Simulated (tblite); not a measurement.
# Geometry relaxation, with input and output: C$_{4}$H$_{11}$BO$_{2}$Si

- system: C$_{4}$H$_{11}$BO$_{2}$Si
- method: GFN2-xTB geometry optimisation, gas phase (tblite 0.8.0)

It belongs to a series of runs on one base structure; here: constitutional isomer.

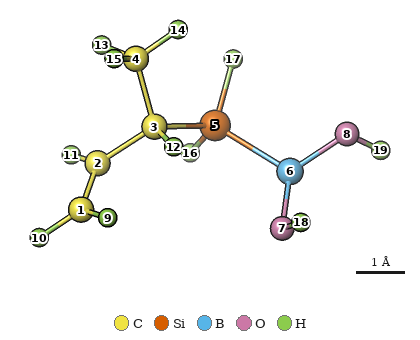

Fig. 1: The starting structure (ball-and-stick view, seen at a tilt; atoms are numbered from 1 in the order of the input). Bond lengths as drawn: B–O 1.46 to 1.47 Å, B–Si 1.95 Å, C–C 1.36 to 1.52 Å, C–H 1.08 to 1.11 Å, C–Si 1.85 Å, H–O 0.98 to 1.01 Å and H–Si 1.47 to 1.49 Å.

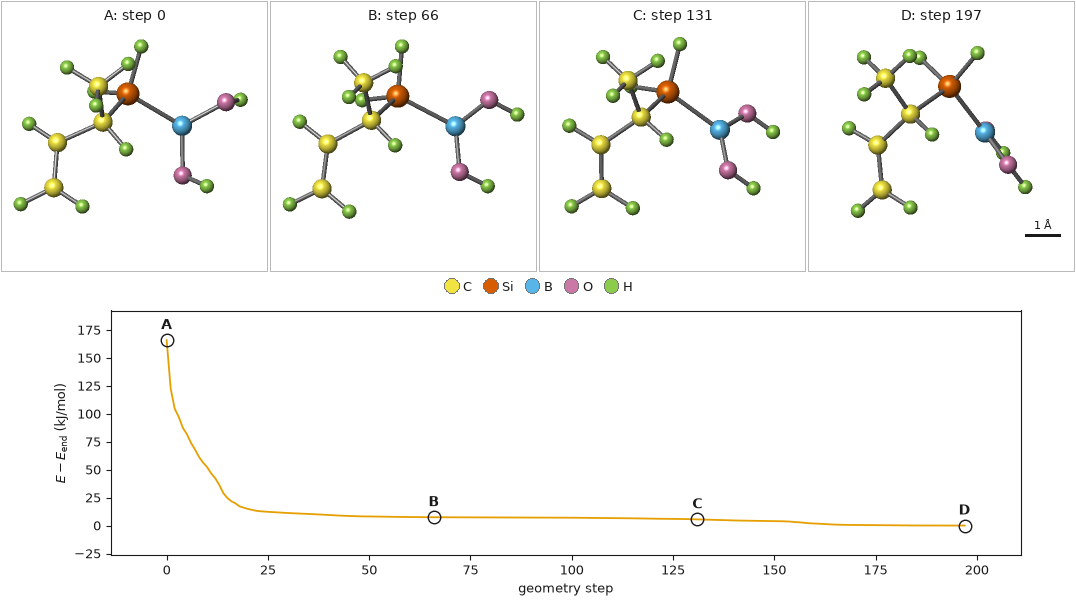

Fig. 2: Frames of the relaxation (ball-and-stick view, seen at a tilt) above the curves, on which the letters mark them (steps are counted from 0).

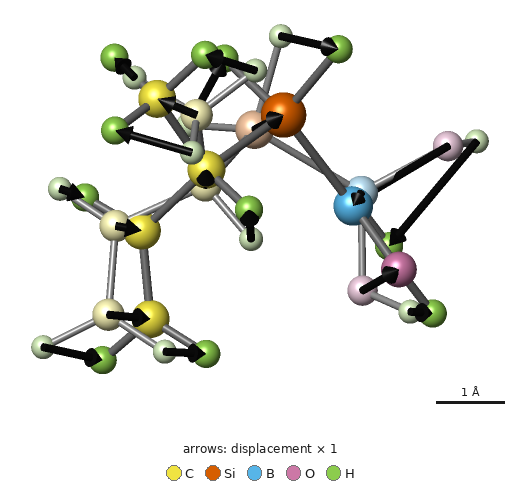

Fig. 3: Start (faint) and end (solid) with the displacements as black arrows, at true length (ball-and-stick view, seen at a tilt). The two geometries are laid on each other by the best rigid fit. The atom that moves furthest after the best rigid fit is H19 (2.25 Å). By element the largest moves are H 2.25 Å, O 2.11 Å, C 0.77 Å, Si 0.71 Å, B 0.28 Å. Among the contacts that change: B6–O8 1.471 → 1.354 Å, B6–O7 1.457 → 1.354 Å, C3–Si5 1.845 → 1.933 Å, O7–H18 1.011 → 0.961 Å. Among the angles that change: C1–C2–C3 114.8° → 125.1°, B6–O8–H19 108.0° → 118.2°, C3–C2–H11 123.6° → 115.1°. After 197 geometry steps the energy has fallen by 165.9 kJ/mol. The largest force component goes from 2.8 to 0.009 eV/Å. (Atoms are counted from 1 in the order of the input.)

The input that produced these results follows, with the program's output.

The input:
```
{"job": {"kind": "relax", "xc": "GFN2-xTB", "basis": "xTB"}, "charge": 0, "multiplicity": 1}
C     -1.875300    -1.919300     0.384300
C     -1.639600    -0.858900    -0.430100
C     -0.708800     0.164000     0.128200
C     -1.459200     1.471400     0.346100
Si     0.715000     0.515600    -0.991300
B      2.395700    -0.088000    -0.216100
O      2.399300    -1.324500     0.555000
O      3.345300     0.956700     0.197700
H     -1.420800    -1.983000     1.373000
H     -2.560200    -2.694500     0.015700
H     -2.088700    -0.788000    -1.411700
H     -0.349400    -0.184400     1.118100
H     -2.118200     1.610100    -0.518000
H     -0.728200     2.282900     0.411300
H     -2.051900     1.343600     1.278200
H      0.516800    -0.138400    -2.287500
H      0.801400     1.984000    -1.216500
H      2.619800    -1.134600     1.523100
H      4.197300     0.794300    -0.266800
```

The first line tells a small driver script what to run in tblite; the rest is the geometry in Å.

Launch command:
```bash
OMP_NUM_THREADS=1 python <driver script> task.json out
```

Log:
```
step      E/eV     max force
  0    -686.85741    3.034
  1    -687.30623    2.133
  2    -687.49459    1.183
  3    -687.57045    0.872
  4    -687.66999    0.793
  5    -687.72981    0.851
  6    -687.80879    0.798
  7    -687.87116    0.625
  8    -687.94082    0.511
  9    -687.99296    0.547
 10    -688.03554    0.583
 11    -688.09360    0.765
 12    -688.13820    1.391
 13    -688.19995    1.404
 14    -688.27645    0.740
 15    -688.32112    0.955
 16    -688.35200    0.398
 17    -688.37105    0.273
 18    -688.39855    0.456
 19    -688.41047    0.317
 20    -688.42196    0.310
 21    -688.43085    0.272
 22    -688.43890    0.317
 23    -688.44377    0.174
 24    -688.44678    0.142
 25    -688.44914    0.127
 26    -688.45159    0.164
 27    -688.45415    0.142
 28    -688.45665    0.113
 29    -688.45885    0.103
 30    -688.46051    0.090
 31    -688.46194    0.099
 32    -688.46358    0.120
 33    -688.46546    0.117
 34    -688.46725    0.114
 35    -688.46882    0.095
 36    -688.47039    0.114
 37    -688.47226    0.123
 38    -688.47437    0.120
 39    -688.47652    0.141
 40    -688.47863    0.131
 41    -688.48079    0.138
 42    -688.48305    0.148
 43    -688.48508    0.108
 44    -688.48665    0.090
 45    -688.48799    0.099
 46    -688.48928    0.090
 47    -688.49038    0.089
 48    -688.49124    0.061
 49    -688.49193    0.064
 50    -688.49255    0.054
 51    -688.49307    0.050
 52    -688.49347    0.043
 53    -688.49382    0.049
 54    -688.49421    0.049
 55    -688.49470    0.054
 56    -688.49530    0.069
 57    -688.49597    0.073
 58    -688.49662    0.056
 59    -688.49719    0.052
 60    -688.49771    0.044
 61    -688.49814    0.044
 62    -688.49851    0.054
 63    -688.49882    0.041
 64    -688.49908    0.033
 65    -688.49931    0.033
 66    -688.49949    0.037
 67    -688.49970    0.036
 68    -688.49985    0.027
 69    -688.49996    0.027
 70    -688.50004    0.023
 71    -688.50012    0.024
 72    -688.50021    0.024
 73    -688.50031    0.023
 74    -688.50041    0.023
 75    -688.50052    0.026
 76    -688.50063    0.029
 77    -688.50075    0.024
 78    -688.50087    0.028
 79    -688.50102    0.028
 80    -688.50120    0.038
 81    -688.50140    0.037
 82    -688.50156    0.022
 83    -688.50166    0.022
 84    -688.50173    0.020
 85    -688.50181    0.022
 86    -688.50191    0.019
 87    -688.50200    0.024
 88    -688.50209    0.023
 89    -688.50217    0.020
 90    -688.50225    0.021
 91    -688.50234    0.025
 92    -688.50243    0.028
 93    -688.50253    0.025
 94    -688.50266    0.026
 95    -688.50283    0.032
 96    -688.50305    0.029
 97    -688.50326    0.037
 98    -688.50345    0.046
 99    -688.50364    0.045
100    -688.50386    0.040
101    -688.50418    0.045
102    -688.50458    0.071
103    -688.50499    0.049
104    -688.50532    0.050
105    -688.50556    0.040
106    -688.50572    0.035
107    -688.50600    0.034
108    -688.50637    0.051
109    -688.50673    0.034
110    -688.50699    0.042
111    -688.50720    0.034
112    -688.50764    0.052
113    -688.50818    0.073
114    -688.50880    0.087
115    -688.50943    0.104
116    -688.51022    0.071
117    -688.51091    0.153
118    -688.51166    0.115
119    -688.51244    0.068
120    -688.51297    0.072
121    -688.51324    0.048
122    -688.51352    0.035
123    -688.51383    0.048
124    -688.51401    0.038
125    -688.51415    0.037
126    -688.51469    0.061
127    -688.51513    0.089
128    -688.51617    0.120
129    -688.51730    0.117
130    -688.51850    0.074
131    -688.51923    0.176
132    -688.52044    0.096
133    -688.52161    0.112
134    -688.52356    0.147
135    -688.52457    0.084
136    -688.52564    0.057
137    -688.52670    0.114
138    -688.52736    0.060
139    -688.52790    0.046
140    -688.52946    0.068
141    -688.52998    0.073
142    -688.53083    0.072
143    -688.53162    0.066
144    -688.53204    0.056
145    -688.53254    0.047
146    -688.53324    0.048
147    -688.53373    0.047
148    -688.53422    0.052
149    -688.53481    0.054
150    -688.53557    0.066
151    -688.53646    0.109
152    -688.53674    0.184
153    -688.53846    0.123
154    -688.53996    0.089
155    -688.54439    0.121
156    -688.54582    0.196
157    -688.54947    0.121
158    -688.55257    0.091
159    -688.55629    0.140
160    -688.55759    0.110
161    -688.55942    0.127
162    -688.56180    0.107
163    -688.56380    0.112
164    -688.56594    0.107
165    -688.56777    0.086
166    -688.56884    0.075
167    -688.56972    0.053
168    -688.57043    0.049
169    -688.57091    0.070
170    -688.57128    0.057
171    -688.57171    0.047
172    -688.57221    0.058
173    -688.57259    0.056
174    -688.57301    0.044
175    -688.57339    0.046
176    -688.57371    0.035
177    -688.57403    0.039
178    -688.57437    0.041
179    -688.57465    0.035
180    -688.57486    0.049
181    -688.57506    0.039
182    -688.57528    0.038
183    -688.57550    0.031
184    -688.57570    0.033
185    -688.57588    0.034
186    -688.57604    0.028
187    -688.57618    0.030
188    -688.57630    0.028
189    -688.57637    0.017
190    -688.57641    0.017
191    -688.57645    0.018
192    -688.57648    0.016
193    -688.57651    0.012
194    -688.57653    0.011
195    -688.57656    0.012
196    -688.57659    0.012
197    -688.57661    0.010
```

Trajectory as extended XYZ (Å, eV, eV/Å), 6 of the 198 frames kept, from step=0 to step=197:
```
19
Properties=species:S:1:pos:R:3:forces:R:3 step=0 energy=-686.85741
C    -1.8753   -1.9193    0.3843   -0.4990   0.8050  -1.7300
C    -1.6396   -0.8589   -0.4301    0.1950  -1.8860   2.2640
C    -0.7088    0.1640    0.1282   -0.8190  -0.0040   0.5330
C    -1.4592    1.4714    0.3461   -0.4360  -0.1870   0.4380
Si    0.7150    0.5156   -0.9913    1.7320   0.1690  -1.6410
B     2.3957   -0.0880   -0.2161    1.0440  -0.4010   2.8200
O     2.3993   -1.3245    0.5550    0.1790   2.5320   0.6140
O     3.3453    0.9567    0.1977   -0.0540  -1.9020  -1.5060
H    -1.4208   -1.9830    1.3730   -0.3520  -0.1910  -0.5480
H    -2.5602   -2.6945    0.0157    0.4690   0.1970   0.6020
H    -2.0887   -0.7880   -1.4117    0.2050   0.2230   0.2400
H    -0.3494   -0.1844    1.1181   -0.1280   0.0490  -0.4990
H    -2.1182    1.6101   -0.5180    0.0870   0.3310   0.3920
H    -0.7282    2.2829    0.4113   -0.6260   0.0600   0.2760
H    -2.0519    1.3436    1.2782    0.1970   0.5780  -0.6800
H     0.5168   -0.1384   -2.2875   -0.2890   0.0900  -0.2770
H     0.8014    1.9840   -1.2165   -0.0960  -0.2250  -0.1240
H     2.6198   -1.1346    1.5231    0.1130  -0.5270  -2.0380
H     4.1973    0.7943   -0.2668   -0.9220   0.2900   0.8640
19
Properties=species:S:1:pos:R:3:forces:R:3 step=39 energy=-688.47652
C    -1.8789   -1.9729    0.3363    0.0120   0.0050  -0.0080
C    -1.6421   -0.8474   -0.3146   -0.0480   0.0140   0.0280
C    -0.7597    0.2501    0.1697   -0.0220  -0.0250   0.0380
C    -1.5869    1.5265    0.3477    0.0370  -0.0490  -0.0280
Si    0.7474    0.5140   -1.0238   -0.0810   0.0060   0.0600
B     2.4114    0.0297   -0.0741   -0.0220  -0.0170  -0.0160
O     2.3958   -1.0534    0.7400    0.0230  -0.0150   0.0360
O     3.5244    0.7856   -0.2285   -0.0110   0.0080  -0.0450
H    -1.4225   -2.1804    1.2918    0.0160  -0.0040  -0.0430
H    -2.5352   -2.7349   -0.0513    0.0180   0.0050  -0.0030
H    -2.1286   -0.6548   -1.2623    0.0070  -0.0220  -0.0100
H    -0.3764   -0.0421    1.1529    0.0310   0.0180   0.0100
H    -2.0909    1.7772   -0.5843    0.0110   0.0190   0.0630
H    -0.9464    2.3622    0.6273   -0.0900  -0.0350   0.0310
H    -2.3386    1.3723    1.1249    0.0390   0.0990  -0.0920
H     0.4558   -0.2694   -2.2444    0.0520   0.0070   0.0260
H     0.6528    1.9168   -1.4878    0.0610  -0.0680   0.0200
H     3.2008   -1.2808    1.2172   -0.0760   0.0170  -0.0640
H     4.3079    0.5110    0.2558    0.0430   0.0370  -0.0020
19
Properties=species:S:1:pos:R:3:forces:R:3 step=79 energy=-688.50102
C    -1.8049   -2.0136    0.2829    0.0060   0.0210   0.0000
C    -1.6926   -0.8195   -0.2727   -0.0060  -0.0040   0.0210
C    -0.8295    0.2816    0.2340   -0.0110   0.0260   0.0000
C    -1.6244    1.5850    0.3150   -0.0150   0.0140  -0.0070
Si    0.7181    0.4690   -0.9190   -0.0110   0.0210  -0.0120
B     2.4077   -0.0120   -0.0297    0.0030  -0.0040  -0.0120
O     2.4546   -1.0711    0.8114    0.0060   0.0040   0.0020
O     3.5001    0.7374   -0.3122    0.0110  -0.0110   0.0010
H    -1.2636   -2.2695    1.1795    0.0050  -0.0030  -0.0050
H    -2.4348   -2.7845   -0.1283    0.0040   0.0030  -0.0120
H    -2.2451   -0.5832   -1.1733   -0.0040  -0.0160   0.0070
H    -0.4927    0.0197    1.2426    0.0050  -0.0020  -0.0170
H    -1.9781    1.8768   -0.6711   -0.0100  -0.0190   0.0010
H    -1.0071    2.3926    0.7028    0.0010  -0.0200   0.0090
H    -2.4885    1.4662    0.9690    0.0100   0.0070  -0.0040
H     0.4348   -0.3286   -2.1323    0.0100   0.0020   0.0070
H     0.7026    1.8594   -1.4193   -0.0060  -0.0080   0.0060
H     3.3005   -1.2951    1.2084   -0.0040  -0.0110   0.0150
H     4.3332    0.4988    0.1050    0.0050   0.0010  -0.0010
19
Properties=species:S:1:pos:R:3:forces:R:3 step=118 energy=-688.51166
C    -1.5251   -2.0404    0.2097   -0.0130  -0.1140   0.0100
C    -1.6493   -0.8000   -0.2243    0.0300   0.0980  -0.0350
C    -0.8614    0.3665    0.2587    0.0350  -0.0220  -0.0300
C    -1.7166    1.6299    0.2942    0.0240  -0.0340  -0.0010
Si    0.6882    0.5602   -0.8944   -0.0070   0.0040   0.0500
B     2.3381   -0.0770   -0.0201   -0.0100  -0.0120  -0.0050
O     2.2568   -0.9473    1.0144    0.0130   0.0370  -0.0060
O     3.5221    0.3850   -0.4887    0.0530  -0.0220   0.0350
H    -0.8335   -2.2939    0.9935    0.0320  -0.0200   0.0730
H    -2.1005   -2.8526   -0.2039    0.0120   0.0130   0.0190
H    -2.3373   -0.5820   -1.0285   -0.0640   0.0350  -0.0460
H    -0.5070    0.1520    1.2717    0.0010   0.0080  -0.0120
H    -2.1245    1.8366   -0.6915   -0.0130   0.0080  -0.0230
H    -1.1238    2.4880    0.6002   -0.0010   0.0120   0.0260
H    -2.5436    1.5136    0.9935   -0.0240   0.0080   0.0000
H     0.3591   -0.1467   -2.1489    0.0110   0.0130  -0.0280
H     0.7437    1.9793   -1.3054   -0.0050  -0.0100   0.0150
H     3.0735   -1.2422    1.4264   -0.0060  -0.0120  -0.0100
H     4.3314    0.0803   -0.0640   -0.0680   0.0090  -0.0330
19
Properties=species:S:1:pos:R:3:forces:R:3 step=158 energy=-688.55257
C    -1.1187   -2.0030    0.2938    0.0360   0.0440  -0.0430
C    -1.4553   -0.8184   -0.1911   -0.0270  -0.0140   0.0450
C    -0.9027    0.4825    0.2788    0.0400   0.0130  -0.0240
C    -1.9273    1.6032    0.1495   -0.0460  -0.0020   0.0160
Si    0.7030    0.8496   -0.7398   -0.0050  -0.0520   0.0020
B     2.2235   -0.2127   -0.0715    0.0230   0.0010   0.0030
O     2.2106   -0.6012    1.2247   -0.0610  -0.0310   0.0450
O     3.2729   -0.4771   -0.8848    0.0180   0.0240  -0.0750
H    -0.4182   -2.0962    1.1088   -0.0060  -0.0060  -0.0250
H    -1.5108   -2.9200   -0.1129   -0.0330  -0.0090   0.0500
H    -2.1719   -0.7527   -1.0002    0.0550   0.0040  -0.0500
H    -0.6227    0.3767    1.3313    0.0320   0.0360  -0.0190
H    -2.1622    1.7929   -0.8954   -0.0180  -0.0370   0.0180
H    -1.5509    2.5258    0.5804    0.0850   0.0310  -0.0060
H    -2.8450    1.3440    0.6743   -0.0710  -0.0230  -0.0150
H     0.3331    0.6672   -2.1595    0.0400  -0.0030   0.0480
H     0.9496    2.3050   -0.6324   -0.0410   0.0290   0.0160
H     2.9567   -1.1068    1.5553    0.0400  -0.0040   0.0240
H     4.0265   -0.9495   -0.5169   -0.0590  -0.0020  -0.0100
19
Properties=species:S:1:pos:R:3:forces:R:3 step=197 energy=-688.57661
C    -1.0970   -1.9645    0.4447   -0.0010   0.0050   0.0010
C    -1.2931   -0.8304   -0.2067   -0.0050  -0.0060  -0.0020
C    -0.9090    0.5188    0.2889   -0.0020  -0.0020   0.0000
C    -2.0087    1.5399    0.0143    0.0010   0.0000   0.0000
Si    0.7617    1.0305   -0.5385    0.0010   0.0000  -0.0070
B     2.2109   -0.2227   -0.0856    0.0020   0.0050  -0.0040
O     2.4093   -0.5561    1.2112    0.0040  -0.0090   0.0020
O     2.9873   -0.7041   -1.0852   -0.0060   0.0010   0.0000
H    -0.6535   -1.9795    1.4275    0.0050   0.0010   0.0000
H    -1.3717   -2.9205    0.0309    0.0020  -0.0020  -0.0010
H    -1.7427   -0.8465   -1.1920   -0.0010   0.0010   0.0010
H    -0.7427    0.4611    1.3687    0.0040   0.0040   0.0040
H    -2.1936    1.6211   -1.0538   -0.0020   0.0060  -0.0030
H    -1.7170    2.5197    0.3829   -0.0040  -0.0010  -0.0030
H    -2.9384    1.2494    0.5029    0.0020  -0.0040   0.0010
H     0.4845    1.1517   -1.9832    0.0030   0.0030   0.0070
H     0.9896    2.4247   -0.0968    0.0020  -0.0030  -0.0020
H     3.1206   -1.1676    1.4201   -0.0020  -0.0010   0.0000
H     3.6937   -1.3157   -0.8579   -0.0040   0.0010   0.0050
```

Summary:

- outcome: converged
- total energy: −688.5766 eV
- hardware: 1 CPU thread, shared host
- wall time: 2.5 s
- peak memory: 0.18 GiB

Hardware: one thread of Arm Neoverse N1. The machine was shared with other jobs.
